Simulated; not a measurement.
Al5Fe3Co2

```cif
data_structure
_symmetry_space_group_name_H-M 'P 1'
_symmetry_Int_Tables_number 1
_cell_length_a 2.8607
_cell_length_b 2.8607
_cell_length_c 14.3573
_cell_angle_alpha 90.000
_cell_angle_beta 90.000
_cell_angle_gamma 90.000
_cell_volume 117.50
loop_
_atom_site_label
_atom_site_type_symbol
_atom_site_fract_x
_atom_site_fract_y
_atom_site_fract_z
_atom_site_occupancy
Al1 Al 0.00000 0.00000 0.00000 1
Al2 Al 0.00000 0.00000 0.19986 1
Al3 Al 0.00000 0.00000 0.40061 1
Al4 Al 0.00000 0.00000 0.59939 1
Al5 Al 0.00000 0.00000 0.80014 1
Fe1 Fe 0.50000 0.50000 0.09962 1
Fe2 Fe 0.50000 0.50000 0.90038 1
Fe3 Fe 0.50000 0.50000 0.50000 1
Co1 Co 0.50000 0.50000 0.30010 1
Co2 Co 0.50000 0.50000 0.69990 1
```

Space group P4/mmm; a structure generated by program, which may or may not match a known phase; the SCF solution may not be the lowest one; the program warned that another magnetic order may lie lower; spin-polarised.

All numbers below come from DFT PBE, scalar-relativistic, plane waves, PAW.

Core electrons are frozen (PAW), and the valence fields are smoothed inside the atomic spheres.

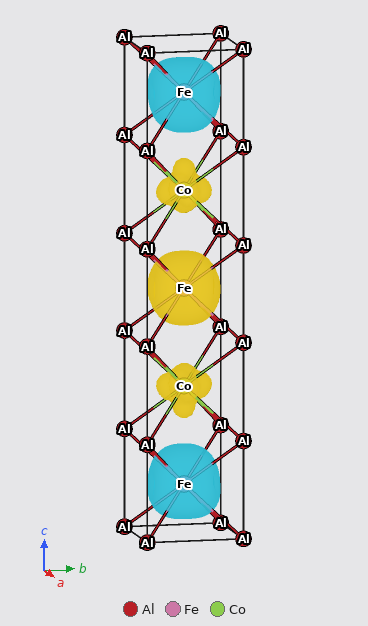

Figure 1. Isosurfaces of the spin density (up minus down) at +0.01 (yellow) and −0.01 e/Å³ (cyan), seen slightly off an axis. Sticks mark near contacts.

Q: Describe the spin distribution.

A: The spin density sits on Fe: +0.5 μB and −0.7 μB (×2) in one cell of 10 atoms, with smaller moments on other sites: Co (up to +0.05 μB): ferrimagnetic (opposed moments on unlike sites) in this solution. The cell of the calculation (10 atoms) carries 0.7 μB of net spin moment.

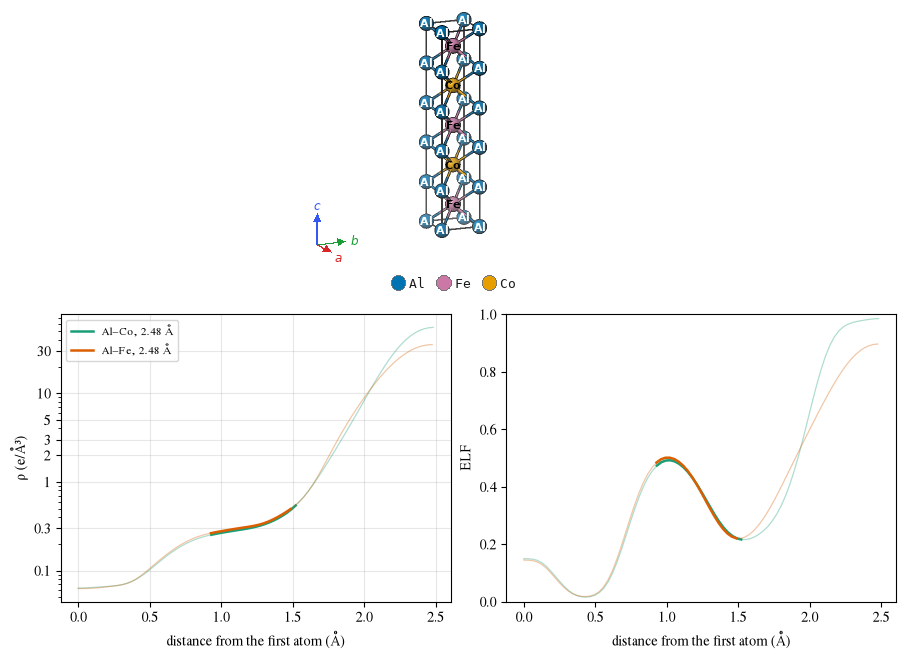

Figure 2. Valence pseudo-density and electron localisation function along straight lines between neighbouring atoms. Thin, pale parts lie inside the atomic spheres. The structure is drawn too.

Q: Compare the contacts.

A: Al–Co (2.48 Å): ρ at the midpoint is about 0.31 e/Å³; the ELF is about 0.40 at the midpoint.
Al–Fe (2.48 Å): ρ is about 0.32 e/Å³ halfway; the ELF is about 0.40 at the midpoint.

Timing: the PBE cell relaxation behind this (10 atoms in its input) took 3.7 min of wall time on 4 threads of Intel Xeon Platinum 8259CL (Skylake/Cascade Lake), with a peak memory of 1.4 GiB. Launch command: `dft run input.yaml --threads 4 --pin off --max-ram 8192MiB --backend cpu --events-out ev --progress --plain --runs-dir out`. The host was shared, so the time is rough. The program was a development build.
